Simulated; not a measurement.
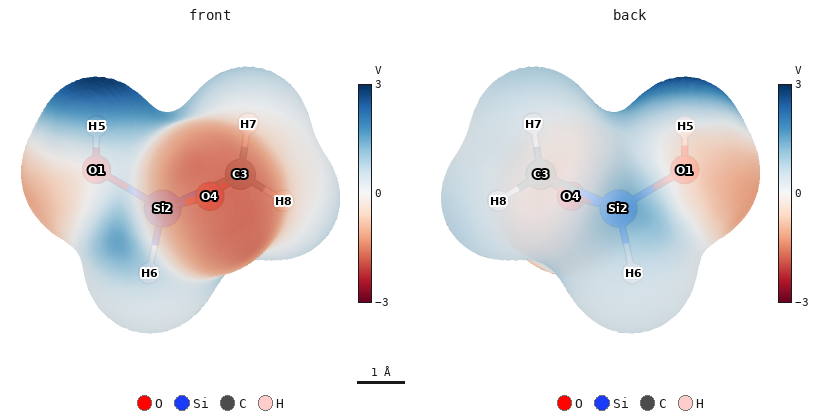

The picture shows: CH4O2Si. The molecular electrostatic potential painted on the density surface at 0.002 e/bohr³, seen from the front and from behind; red is negative and blue positive.

Computed with RKS PBE0-D4/def2-SVP.

Input file:

```
crystal:
  periodic: [false, false, false]
  atoms:
    - { symbol: O, position_ang: [-1.45003, 1.16188, -0.46143] }
    - { symbol: Si, position_ang: [-0.01128, 0.71587, 0.12334] }
    - { symbol: C, position_ang: [0.51222, -1.0285, 0.40032] }
    - { symbol: O, position_ang: [0.95057, -0.25409, -0.78735] }
    - { symbol: H, position_ang: [-1.82293, 0.74937, -1.23883] }
    - { symbol: H, position_ang: [0.55516, 1.82686, 0.83157] }
    - { symbol: H, position_ang: [-0.08902, -1.87985, 0.10992] }
    - { symbol: H, position_ang: [1.35531, -1.29154, 1.02247] }
basis:
  gaussian: { orbitals: def2-SVP }
hamiltonian:
  xc: pbe0
  dispersion: d4
relax:
  f_tol: 0.02
  max_steps: 50
output:
  orbitals: {}
```

Launched as:

```sh
dft run input.yaml --threads 1 --pin off --max-ram 2048MiB --backend cpu --events-out ev --progress --plain --runs-dir out
```

The fields are those of the relaxed geometry.

### Describe the electrostatic potential map.

The most negative region (about −1.8 V, or −42 kcal/mol for a unit charge) lies over O4, the most positive (about +2.9 V, or +67 kcal/mol for a unit charge) over H5. O4 is a likely acceptor of a hydrogen bond.

Run time: the PBE0-D4/def2-SVP relaxation behind this (8 atoms in its input) took 20 s of wall time on one thread of Intel Xeon Platinum 8488C (Sapphire Rapids). The host was shared, and the program was a development build.
